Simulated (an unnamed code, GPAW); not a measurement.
# Na/Ti(0001): simulated STM images

Aim: Tersoff-Hamann images of Na/Ti(0001) at several biases.

Program: GPAW 26.7.0 and the unnamed code. Level of theory: unnamed-code plane waves; slab in vacuum with a dipole correction, relaxation; PAW set soft_1, in the first sound run; inputs show where later runs differ. Results are calculated unless marked as measured.

### 1. Set-up

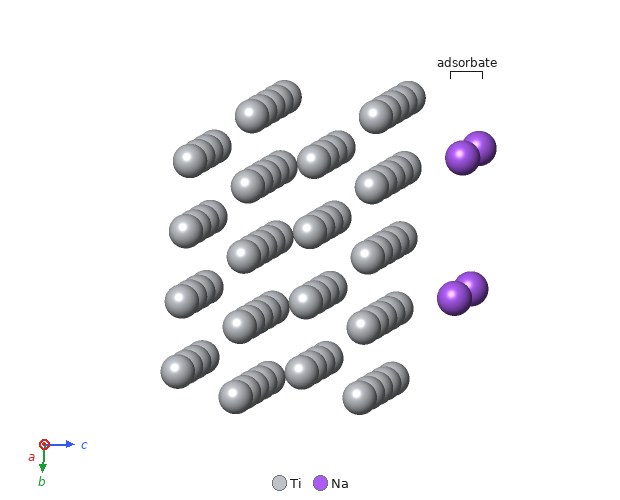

The cell as given, from the side, with the c axis across the page (titanium light grey, sodium purple). 2×2×1 cells are drawn. Some periodic images of atoms are drawn too.

The cell holds 17 atoms: 16 Ti and 1 Na. Its edges and angles: a = 5.900 Å, b = 5.900 Å, c = 27.996 Å, α = 90.0°, β = 90.0°, γ = 60.0°. Vacuum lies along c.

### 2. Relaxing the atoms

The atoms are relaxed first, since the surface dipole, and with it the work function, follows the positions of the outer layers. The lowest 8 atoms are held at bulk positions and keep their forces.

The input, input.yaml:

```yaml
crystal:
  lattice:
    - [5.9, 0.0, 0.0]
    - [2.95, 5.1095498823, 0.0]
    - [0.0, 0.0, 27.9960910795]
  atoms:
    - { symbol: Ti, position: [0.3333333334, 0.3333333334, 0.3214734505] }
    - { symbol: Ti, position: [0.0, 0.0, 0.405138702] }
    - { symbol: Ti, position: [0.3333333334, 0.3333333334, 0.4888039534] }
    - { symbol: Ti, position: [0.0, 0.0, 0.5724692049] }
    - { symbol: Ti, position: [0.3333333334, 0.8333333333, 0.3214734505] }
    - { symbol: Ti, position: [0.0, 0.5, 0.405138702] }
    - { symbol: Ti, position: [0.3333333334, 0.8333333333, 0.4888039534] }
    - { symbol: Ti, position: [0.0, 0.5, 0.5724692049] }
    - { symbol: Ti, position: [0.8333333334, 0.3333333334, 0.3214734505] }
    - { symbol: Ti, position: [0.5, 0.0, 0.405138702] }
    - { symbol: Ti, position: [0.8333333334, 0.3333333334, 0.4888039534] }
    - { symbol: Ti, position: [0.5, 0.0, 0.5724692049] }
    - { symbol: Ti, position: [0.8333333334, 0.8333333333, 0.3214734505] }
    - { symbol: Ti, position: [0.5, 0.5, 0.405138702] }
    - { symbol: Ti, position: [0.8333333334, 0.8333333333, 0.4888039534] }
    - { symbol: Ti, position: [0.5, 0.5, 0.5724692049] }
    - { symbol: Na, position: [0.3333333333, 0.3333333333, 0.6785265495] }
kpoints:
  mp_grid: { grid: [6, 6, 1] }
hamiltonian:
  xc: pbe
  pseudopotentials: { kind: paw, paw: { folder: soft_1 } }
scf:
  occupations: { method: fermi_dirac, width: 0.1 }
efield:
  axis: 3
  dipole_correction: true
  ramp_width: 0.05
relax:
  f_tol: 0.02
  max_steps: 60
  constraints: [{ sites: [0, 1, 4, 5, 8, 9, 12, 13] }]
output:
  write_potential: true
  write_density: true
  volumetric_format: npy
```

Started as:

```
$ dft run input.yaml --threads 4 --pin off --max-ram 8192MiB --backend cpu --events-out ev --progress --plain --runs-dir out
```

Numbers of over 12 decimals in the logs are rounded to 6 here.

Output:

```text
Engine: dft, x86_64-unknown-linux-gnu
Pseudopotentials: kind: paw
Pseudopotential: Ti, paw, valence charge 12, recommended cutoff 420 eV (normal), soft_1/Ti.paw
Pseudopotential: Na, paw, valence charge 9, recommended cutoff 420 eV (normal), soft_1/Na.paw
Functional definition: PBE
  parameter kappa = 0.804
  parameter beta = 0.066725
  exchange = pbe_x(kappa = kappa, mu = beta*pi^2/3)
  correlation = pbe_c(beta = beta)
Crystal: 17 atoms, lattice volume = 843.980 Å³
Basis set: ecut = 420 eV, 16353 PW (Γ), exchange–correlation on 80×80×384 points (8 copies of the dense FFT grid, shifted against one another)
Bands: 121, of which v1, the nominal top of the filled ones, is band 101 counted from 1 (100 counted from 0)
Symmetry: 6 space group operations
Space group: P3m1 (ITA 156), of the structure as read, at distance tolerance 9.5e-5 Å
k-points: 7 of 36 (time reversal used)
Non-local potential: Ti, projectors of the file, l = 0: 3, l = 1: 2, l = 2: 3, l = 3: 1
Non-local potential: Na, projectors of the file, l = 0: 3, l = 1: 2, l = 2: 1
PAW form: soft (Blöchl's): semilocal exchange-correlation on the pseudo side does not see the compensation charge
PAW one-centre angular grid: Ti, 590 points (default); XC on 64 Gauss nodes
PAW one-centre angular grid: Na, 110 points (default); XC on 64 Gauss nodes
Initial density: superposition of atomic densities (neutral atoms: chi_scale 0, normalization atom)
Initial wavefunctions: pseudopotential atomic-orbital guess
Functional: x = pbe(κ = 0.804, μ = 0.219515), c = pbe(β = 0.066725)
SCF iter   1: F=—  HF=-41489.351944 eV  |F-HF|=—  |Δ(HF+E_count)|=         —  Δρ=5.29e-2  dr2=3.28e2  ethr=3.10e-3  p=-0.000 e·Å  D=-4.53e-7 V/Å  ΔV_dip=0.00 eV  dr2_dipole=1.24e0  V_vac-E_F(+/−)=7.79/7.79 eV  ⟨swp⟩=9.3  Hψ=3566  notcnv=0
efield: sawtooth ramp at fractional position 0.9750 (placed from the atoms, in the widest stretch of the axis that holds none; the zero of the levels goes with the place), width 0.0500; the density the first Hamiltonian is built on has a dipole p = -0.000 e·Å; the dipole correction subtracts the counter field D = -4.53e-7 V/Å, which shifts the + side's vacuum level by +0.00 eV against the − side's; the planar-averaged density in the ramp window peaks in size at 2.0e-6 e/Å³
preconditioner: auto → LDOS  [metal: Δε(μ)=0.026 eV  Ē_g=2.596 eV  σ=0.100 eV  W_gap=0.06  n_scr=126 (ndim 8)  ℏωp=10.3 eV  f_vac=0.552  D(μ)=27.28/eV (n_scr^D=200)  β→1.0]
SCF iter   2: F=—  HF=-41496.316763 eV  |F-HF|=—  |Δ(HF+E_count)|=    6.96e0  Δρ=4.50e-2  dr2=1.30e3  ethr=3.10e-3  p=0.961 e·Å  D=2.06e-1 V/Å  ΔV_dip=-5.77 eV  dr2_dipole=8.14e2  V_vac-E_F(+/−)=-2.83/2.94 eV  ⟨swp⟩=25.4  Hψ=13837  notcnv=0  recentre
SCF iter   3: F=—  HF=-41479.927187 eV  |F-HF|=—  |Δ(HF+E_count)|=    1.64e1  Δρ=3.20e-2  dr2=1.35e2  ethr=3.10e-3  p=0.094 e·Å  D=2.01e-2 V/Å  ΔV_dip=-0.56 eV  dr2_dipole=3.95e-2  V_vac-E_F(+/−)=6.45/6.98 eV  ⟨swp⟩=14.6  Hψ=5637  notcnv=1
SCF iter   4: F=—  HF=-41475.554768 eV  |F-HF|=—  |Δ(HF+E_count)|=    4.37e0  Δρ=1.34e-2  dr2=1.06e1  ethr=3.10e-3  p=-0.876 e·Å  D=-1.88e-1 V/Å  ΔV_dip=5.26 eV  dr2_dipole=5.70e0  V_vac-E_F(+/−)=9.53/4.32 eV  ⟨swp⟩=9.7  Hψ=2461  notcnv=0
SCF iter   5: F=—  HF=-41475.152656 eV  |F-HF|=—  |Δ(HF+E_count)|=   4.02e-1  Δρ=3.52e-3  dr2=1.13e0  ethr=3.10e-3  p=-0.717 e·Å  D=-1.54e-1 V/Å  ΔV_dip=4.30 eV  dr2_dipole=1.14e0  V_vac-E_F(+/−)=9.08/4.82 eV  ⟨swp⟩=2.9  Hψ=1069  notcnv=0
SCF iter   6: F=—  HF=-41475.021330 eV  |F-HF|=—  |Δ(HF+E_count)|=   1.31e-1  Δρ=1.92e-3  dr2=1.31e0  ethr=5.64e-4  p=-0.614 e·Å  D=-1.32e-1 V/Å  ΔV_dip=3.68 eV  dr2_dipole=7.22e-1  V_vac-E_F(+/−)=8.44/4.81 eV  ⟨swp⟩=5.9  Hψ=1545  notcnv=0
SCF iter   7: F=—  HF=-41474.847533 eV  |F-HF|=—  |Δ(HF+E_count)|=   1.74e-1  Δρ=1.29e-3  dr2=6.85e-1  ethr=5.64e-4  p=-0.499 e·Å  D=-1.07e-1 V/Å  ΔV_dip=3.00 eV  dr2_dipole=9.24e-1  V_vac-E_F(+/−)=7.54/4.59 eV  ⟨swp⟩=2.0  Hψ=969  notcnv=0
SCF iter   8: F=—  HF=-41474.781006 eV  |F-HF|=—  |Δ(HF+E_count)|=   6.65e-2  Δρ=1.02e-3  dr2=5.64e-1  ethr=3.41e-4  p=-0.421 e·Å  D=-9.03e-2 V/Å  ΔV_dip=2.53 eV  dr2_dipole=6.85e-1  V_vac-E_F(+/−)=7.07/4.58 eV  ⟨swp⟩=1.6  Hψ=852  notcnv=0
SCF iter   9: F=—  HF=-41474.586254 eV  |F-HF|=—  |Δ(HF+E_count)|=   1.95e-1  Δρ=6.23e-4  dr2=2.41e-1  ethr=2.80e-4  p=-0.160 e·Å  D=-3.42e-2 V/Å  ΔV_dip=0.96 eV  dr2_dipole=2.73e-1  V_vac-E_F(+/−)=5.43/4.50 eV  ⟨swp⟩=2.6  Hψ=968  notcnv=0
SCF iter  10: F=—  HF=-41474.489229 eV  |F-HF|=—  |Δ(HF+E_count)|=   9.70e-2  Δρ=1.65e-3  dr2=1.80e-1  ethr=1.20e-4  p=0.064 e·Å  D=1.37e-2 V/Å  ΔV_dip=-0.38 eV  dr2_dipole=2.56e-2  V_vac-E_F(+/−)=4.05/4.46 eV  ⟨swp⟩=4.6  Hψ=1370  notcnv=0
SCF iter  11: F=—  HF=-41474.450534 eV  |F-HF|=—  |Δ(HF+E_count)|=   3.87e-2  Δρ=8.26e-4  dr2=7.46e-2  ethr=8.97e-5  p=0.423 e·Å  D=9.07e-2 V/Å  ΔV_dip=-2.54 eV  dr2_dipole=4.44e-2  V_vac-E_F(+/−)=1.80/4.34 eV  ⟨swp⟩=5.9  Hψ=1668  notcnv=0
SCF iter  12: F=—  HF=-41474.446443 eV  |F-HF|=—  |Δ(HF+E_count)|=   4.09e-3  Δρ=3.25e-4  dr2=2.70e-3  ethr=3.71e-5  p=0.358 e·Å  D=7.67e-2 V/Å  ΔV_dip=-2.15 eV  dr2_dipole=3.90e-4  V_vac-E_F(+/−)=2.23/4.38 eV  ⟨swp⟩=4.3  Hψ=1290  notcnv=0
SCF iter  13: F=—  HF=-41474.447716 eV  |F-HF|=—  |Δ(HF+E_count)|=   1.27e-3  Δρ=1.29e-4  dr2=3.90e-4  ethr=1.34e-6  p=0.384 e·Å  D=8.24e-2 V/Å  ΔV_dip=-2.31 eV  dr2_dipole=5.27e-5  V_vac-E_F(+/−)=2.07/4.38 eV  ⟨swp⟩=6.3  Hψ=1818  notcnv=0
SCF iter  14: F=—  HF=-41474.447831 eV  |F-HF|=—  |Δ(HF+E_count)|=   1.15e-4  Δρ=6.83e-5  dr2=9.54e-5  ethr=1.94e-7  p=0.395 e·Å  D=8.47e-2 V/Å  ΔV_dip=-2.37 eV  dr2_dipole=1.72e-6  V_vac-E_F(+/−)=2.02/4.39 eV  ⟨swp⟩=5.4  Hψ=2207  notcnv=0
SCF iter  15: F=-41474.447839 eV  HF=-41474.447839 eV  |F-HF|=1.27e-7  |Δ(HF+E_count)|=   7.98e-6  Δρ=2.03e-5  dr2=7.95e-6  ethr=4.98e-9  p=0.397 e·Å  D=8.50e-2 V/Å  ΔV_dip=-2.38 eV  dr2_dipole=1.10e-7  V_vac-E_F(+/−)=2.02/4.40 eV  ⟨swp⟩=31.1  Hψ=15259  notcnv=0
SCF 1 converged in 15 iterations: F = -41474.447839 eV  dr2 = 7.95e-6
  Residual-converged pass: ⟨swp⟩=1.6  Hψ=879  notcnv=0  max |occ|·‖R‖ = 7.0e-9 eV (tolerance 1.0e-8 eV)  dr2=7.95e-6  dr2_onsite=2.72e-7  max |Δocc| = 5.1e-12
  greatest PAW one-centre occupation: 0.999 electrons in one spin orbital (limit 2), on the Na atom at site 16 (counted from 0), in its partial waves of l = 0
relax step   1: F+E_penalty+E_count = -41474.44783891 eV  Δ(F+E_penalty+E_count) = +0.000e0 eV  max|allowed force component| = 5.634e-1 eV/Å  Δτ_max = 0.0000 Å  (15 SCF iters, dr2 threshold 1.00e-5 eV, accepted)
Initial density: handed on by an earlier stage of this run
[...]
SCF 3 converged in 6 iterations: F = -41474.656391 eV  dr2 = 5.82e-6
relax step   3: F+E_penalty+E_count = -41474.65639101 eV  Δ(F+E_penalty+E_count) = -4.818e-2 eV  max|allowed force component| = 1.951e-1 eV/Å  Δτ_max = 0.0457 Å  (6 SCF iters, dr2 threshold 1.23e-5 eV, accepted)
[...]
relax step   4: F+E_penalty+E_count = -41474.66671086 eV  Δ(F+E_penalty+E_count) = -1.032e-2 eV  max|allowed force component| = 2.111e-2 eV/Å  Δτ_max = 0.0782 Å  (6 SCF iters, dr2 threshold 7.38e-6 eV, accepted)
SCF iter   1: F=—  HF=-41474.666595 eV  |F-HF|=—  |Δ(HF+E_count)|=         —  Δρ=4.07e-4  dr2=9.78e-3  ethr=1.19e-4  p=0.377 e·Å  D=8.08e-2 V/Å  ΔV_dip=-2.26 eV  dr2_dipole=1.26e-6  V_vac-E_F(+/−)=2.15/4.41 eV  ⟨swp⟩=2.0  Hψ=1147  notcnv=0
efield: sawtooth ramp at fractional position 0.9750 (handed on by an earlier solve), width 0.0500; the density the first Hamiltonian is built on has a dipole p = 0.377 e·Å; the dipole correction subtracts the counter field D = 8.08e-2 V/Å, which shifts the + side's vacuum level by -2.26 eV against the − side's; the planar-averaged density in the ramp window peaks in size at 3.0e-6 e/Å³
preconditioner: auto → LDOS  [metal: Δε(μ)=0.010 eV  Ē_g=2.125 eV  σ=0.100 eV  W_gap=0.02  n_scr=126 (ndim 8)  ℏωp=10.3 eV  f_vac=0.568  D(μ)=30.34/eV (n_scr^D=256)  β→1.0]
SCF iter   2: F=—  HF=-41474.666306 eV  |F-HF|=—  |Δ(HF+E_count)|=   2.89e-4  Δρ=1.59e-4  dr2=5.44e-4  ethr=4.86e-6  p=0.376 e·Å  D=8.07e-2 V/Å  ΔV_dip=-2.26 eV  dr2_dipole=5.49e-8  V_vac-E_F(+/−)=2.15/4.41 eV  ⟨swp⟩=1.4  Hψ=990  notcnv=0
SCF iter   3: F=—  HF=-41474.666323 eV  |F-HF|=—  |Δ(HF+E_count)|=   1.63e-5  Δρ=5.29e-5  dr2=9.62e-5  ethr=2.71e-7  p=0.376 e·Å  D=8.05e-2 V/Å  ΔV_dip=-2.25 eV  dr2_dipole=4.23e-6  V_vac-E_F(+/−)=2.16/4.41 eV  ⟨swp⟩=2.7  Hψ=1254  notcnv=0
SCF iter   4: F=—  HF=-41474.666989 eV  |F-HF|=—  |Δ(HF+E_count)|=   6.66e-4  Δρ=1.30e-5  dr2=3.61e-6  ethr=4.79e-8  p=0.376 e·Å  D=8.06e-2 V/Å  ΔV_dip=-2.26 eV  dr2_dipole=7.75e-7  V_vac-E_F(+/−)=2.16/4.41 eV  ⟨swp⟩=2.3  Hψ=1218  notcnv=0
SCF iter   5: F=—  HF=-41474.666990 eV  |F-HF|=—  |Δ(HF+E_count)|=   1.24e-6  Δρ=6.39e-6  dr2=8.62e-7  ethr=1.80e-9  p=0.376 e·Å  D=8.05e-2 V/Å  ΔV_dip=-2.25 eV  dr2_dipole=8.54e-10  V_vac-E_F(+/−)=2.16/4.41 eV  ⟨swp⟩=3.6  Hψ=1632  notcnv=0
SCF iter   6: F=-41474.666991 eV  HF=-41474.666991 eV  |F-HF|=2.93e-8  |Δ(HF+E_count)|=   1.34e-7  Δρ=1.74e-6  dr2=5.46e-8  ethr=4.98e-11  p=0.376 e·Å  D=8.05e-2 V/Å  ΔV_dip=-2.25 eV  dr2_dipole=7.08e-10  V_vac-E_F(+/−)=2.16/4.41 eV  ⟨swp⟩=10.9  Hψ=6917  notcnv=0
SCF 5 converged in 6 iterations: F = -41474.666991 eV  dr2 = 5.46e-8
relax step   5: F+E_penalty+E_count = -41474.66699061 eV  Δ(F+E_penalty+E_count) = -2.797e-4 eV  max|allowed force component| = 5.631e-3 eV/Å  Δτ_max = 0.0166 Å  (6 SCF iters, accepted)
NSCF: frozen V_eff on 7 k-points
the search or the solves at the SCF's close seem to have found levels that the self-consistency loop had missed (the run counts 1). By its estimate they hold 2.81e-6 electrons. The energies and the density leave them out; if the run goes on with those levels, later outputs use occupations computed again with them
WARN: The output density's exchange-correlation potential varies sharply where the density is thin. Do not read a vacuum level from v_tot or v_xc, or from such a field of the output density. On a cell that repeats whose density bears no net charge and no dipole along the vacuum's axis use v_es (v_loc + v_h of the components); under efield.dipole_correction with no amplitude use v_es + v_field, which holds any externa [...]
SCF converged after 6 iterations
Free energy (F): -41474.666991 eV
Harris-Foulkes:  -41474.666991 eV  (|F-HF|=2.93e-8)
Internal energy: -41473.684372 eV  (E = F + TS)
E sigma→0 (E₀):  -41474.175681 eV
Entropy (-TS):   -0.982618 eV (-57.801 meV/atom)
Fermi energy:    2.467066 eV
Dipole field:    D = 0.080541 V/Å  (p = 0.375654 e·Å, saw-weighted, corrected)
Work function:   Φ+ = 2.1589 eV   Φ− = 4.4138 eV
Levels:          The Fermi level and band energies are counted from a zero that moves with the ramp; work functions are not
--- Per-component energies (eV) ---
  E_band       = -4844.964896
  E_kinetic    = 4597.340070
  E_local      = -253742.144737  (includes V_loc(G=0)·N_el)
  E_nonlocal   = 1247.832825
  E_hartree    = 124136.430072
  E_xc         = -1883.942990
  E_vxc        = -2359.070467  (∫ρ·V_xc dr)
  E_paw        = -16968.131228  (= ΣΔE_a)
  E_vpaw       = -2881.523961  (= ΣTr[D̂ρ^β])
  E_aug_tail   = -0.001271  (compensation charges beyond the density's cutoff)
  E_efield     = 0.015128  (sawtooth field / dipole correction)
  E_vefield    = 19.751664  (∫n·V_field dr)
  E_ewald      = 101138.917758
  E_smearing   = -0.982618  (= −TS)
  E_closure    = 0.000000  (closes the sum)
  Σ components = -41474.666991   (vs F -41474.666991, Δ=0.00e0)
--- Forces (eV/Å), atoms counted from 1 ---
  atom   1  Ti     0.00000000    -0.00000000     0.57255113
  atom   2  Ti    -0.00000000     0.00000000    -0.51220031
  atom   3  Ti     0.00000000    -0.00000000    -0.00208117
  atom   4  Ti     0.00000000    -0.00000000     0.00563135
  atom   5  Ti     0.01111658    -0.00641816     0.58244181
  atom   6  Ti    -0.02318725     0.01338717    -0.60512288
  atom   7  Ti     0.00280247    -0.00161801     0.00059094
  atom   8  Ti     0.00247018    -0.00142616    -0.00086432
  atom   9  Ti     0.00000000     0.01283632     0.58244181
  atom  10  Ti    -0.00000000    -0.02677433    -0.60512288
  atom  11  Ti     0.00000000     0.00323602     0.00059094
  atom  12  Ti    -0.00000000     0.00285231    -0.00086432
  atom  13  Ti    -0.01111658    -0.00641816     0.58244181
  atom  14  Ti     0.02318725     0.01338717    -0.60512288
  atom  15  Ti    -0.00280247    -0.00161801     0.00059094
  atom  16  Ti    -0.00247018    -0.00142616    -0.00086432
  atom  17  Na     0.00000000    -0.00000000     0.00493443
  max |Σ_I F_I| component: 2.79e-5 eV/Å
--- Band table (eV; the first three rows and the last of 7) ---
  k-point 0: bands = [... 97 lower, 2.5508, 2.8216, 2.9071, 2.9156, 2.9156, 2.9357, 3.1283, 3.1283, ... 16 higher]
  k-point 1: bands = [... 97 lower, 2.5377, 2.6186, 2.7572, 2.7698, 2.7799, 2.8254, 3.0176, 3.0327, ... 16 higher]
  k-point 2: bands = [... 97 lower, 2.3606, 2.3765, 2.4795, 2.4870, 2.5309, 2.5687, 2.7091, 2.7301, ... 16 higher]
  k-point 6: bands = [... 97 lower, 2.0540, 2.0674, 2.1441, 2.1505, 2.1745, 2.4063, 2.4315, 2.5464, ... 16 higher]
--- Relaxed structure (5 steps of the walk, 5 accepted, 0 SCFs on fresh bases) ---
  F+E_penalty+E_count = -41474.66699061 eV   max|allowed force component| = 5.631e-3 eV/Å
  atoms:
    - { symbol: Ti, position: [0.333333, 0.333333, 0.321473] }
    - { symbol: Ti, position: [2.7275375343293297e-17, 4.353815782718623e-17, 0.405139] }
    - { symbol: Ti, position: [0.333333, 0.333333, 0.489515] }
    - { symbol: Ti, position: [2.7220684446513752e-17, 4.353815782718623e-17, 0.572158] }
    - { symbol: Ti, position: [0.333333, 0.833333, 0.321473] }
    - { symbol: Ti, position: [5.551115123125783e-17, 0.500000, 0.405139] }
    - { symbol: Ti, position: [0.329015, 0.835493, 0.491007] }
    - { symbol: Ti, position: [0.00232266, 0.498839, 0.568148] }
    - { symbol: Ti, position: [0.833333, 0.333333, 0.321473] }
    - { symbol: Ti, position: [0.5, 4.353815782718623e-17, 0.405139] }
    - { symbol: Ti, position: [0.835493, 0.329015, 0.491007] }
    - { symbol: Ti, position: [0.498839, 0.00232266, 0.568148] }
    - { symbol: Ti, position: [0.833333, 0.833333, 0.321473] }
    - { symbol: Ti, position: [0.5, 0.500000, 0.405139] }
    - { symbol: Ti, position: [0.835493, 0.835493, 0.491007] }
    - { symbol: Ti, position: [0.498839, 0.498839, 0.568148] }
    - { symbol: Na, position: [0.333333, 0.333333, 0.667408] }
```

The job ended after 66 s (4 threads of Intel Xeon 6975P-C (Granite Rapids), shared host; peak memory 2.3 GiB).

Step by step:

| step | energy less that of the first step (eV) | largest force component (eV/Å) |
| --- | --- | --- |
| 1 | 0.0000 | 0.5634 |
| 2 | -0.1604 | 0.4432 |
| 3 | -0.2086 | 0.1951 |
| 4 | -0.2189 | 0.0211 |
| 5 | -0.2192 | 0.0056 |

Forces are held to the 6 operations that the run works with; a distortion that breaks them can't arise in this run.

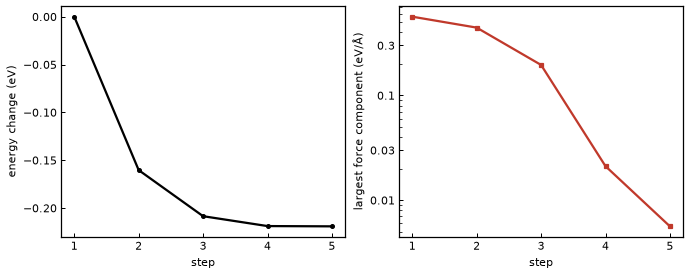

Energy and largest force along the relaxation.

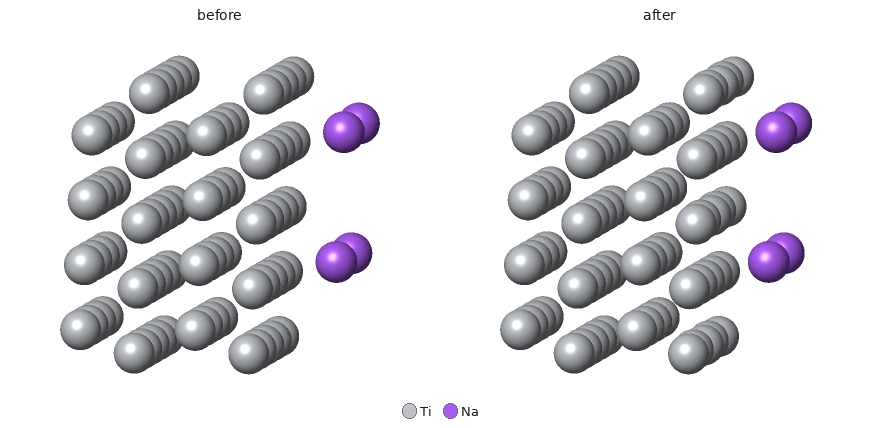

Before and after, at one scale.

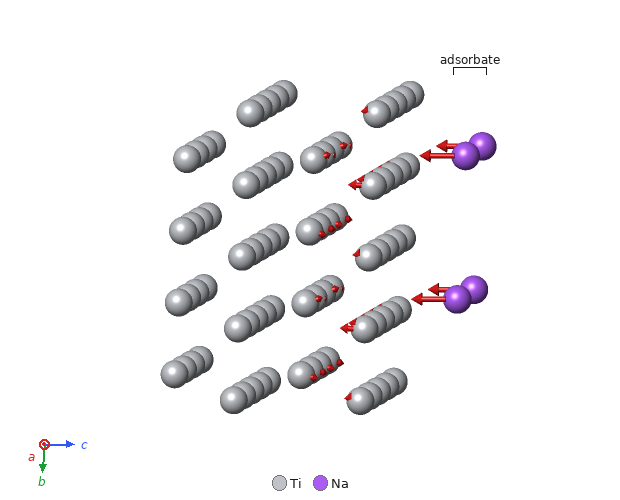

Displacements in the relaxation, exaggerated; the longest in the cell stands for 0.31 Å. 2×2×1 cells are drawn. Some periodic images of atoms are drawn too.

The atoms that moved most (Å):

| atom | dx | dy | dz | length |
| --- | --- | --- | --- | --- |
| Na17 | 0.000 | 0.000 | -0.311 | 0.311 |
| Ti8 | 0.010 | -0.006 | -0.121 | 0.122 |
| Ti12 | 0.000 | 0.012 | -0.121 | 0.122 |
| Ti16 | -0.010 | -0.006 | -0.121 | 0.122 |
| Ti7 | -0.019 | 0.011 | 0.062 | 0.066 |
| Ti11 | 0.000 | -0.022 | 0.062 | 0.066 |
| Ti15 | 0.019 | 0.011 | 0.062 | 0.066 |
| Ti3 | 0.000 | 0.000 | 0.020 | 0.020 |

Numbers from this step:

* free energy: -41474.6670 eV
* smearing term TS: 0.9826 eV
* symmetry operations: 6
* upper work function: 2.159 eV
* lower work function: 4.414 eV
* dipole along the normal: 0.3757 e·Å
* dipole field: 0.08054 V/Å
* vacuum level above: 4.626 eV
* vacuum level below: 6.881 eV

The electrostatic potential energy of an electron (with the applied field's), less the Fermi level, planar mean oscillates, so the rows of the table below give means over windows of 2.5 Å about each position, cut where the curve ends. Its maxima inside the range that stand out by 2 % of the span (Å: eV): 2.3: 4.41, 10.2: -0.191, 12.5: -0.0763, 14.9: -1.21, 17.8: 2.75. Its minima: 9.0: -14.0, 11.4: -13.9, 13.7: -13.8, 15.9: -13.9, 18.7: -0.875.

Electrostatic potential energy of an electron (with the applied field's), less the Fermi level, planar mean against z; means over each step:

| z (Å) | electrostatic potential energy of an electron (with the applied field's), less the Fermi level, planar mean (eV) |
| --- | --- |
| 0.0 | 4.10 |
| 2.5 | 4.41 |
| 5.0 | 4.39 |
| 7.5 | -0.0577 |
| 10.0 | -7.65 |
| 12.5 | -7.41 |
| 15.0 | -8.54 |
| 17.5 | -0.819 |
| 20.0 | 1.50 |
| 22.5 | 2.15 |
| 25.0 | 2.16 |
| 27.5 | 2.32 |

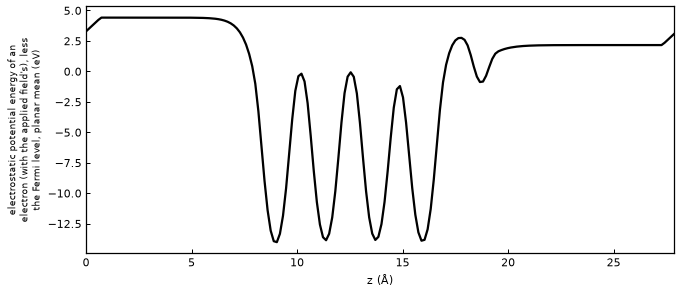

Electrostatic potential energy of an electron (with the applied field's), less the Fermi level, planar mean, plotted against z.

(Part 1 of 3 ends here.)

[Logs are printed without paths, hosts, clocks, repeated set-up lines and the standing remarks that a program may print on its own settings, such as how far it seeks lower states.]

[Hosts, paths, dates, database ids (printed as entryN), source tags and the programs' standing remarks are cut or masked in the printed files.]
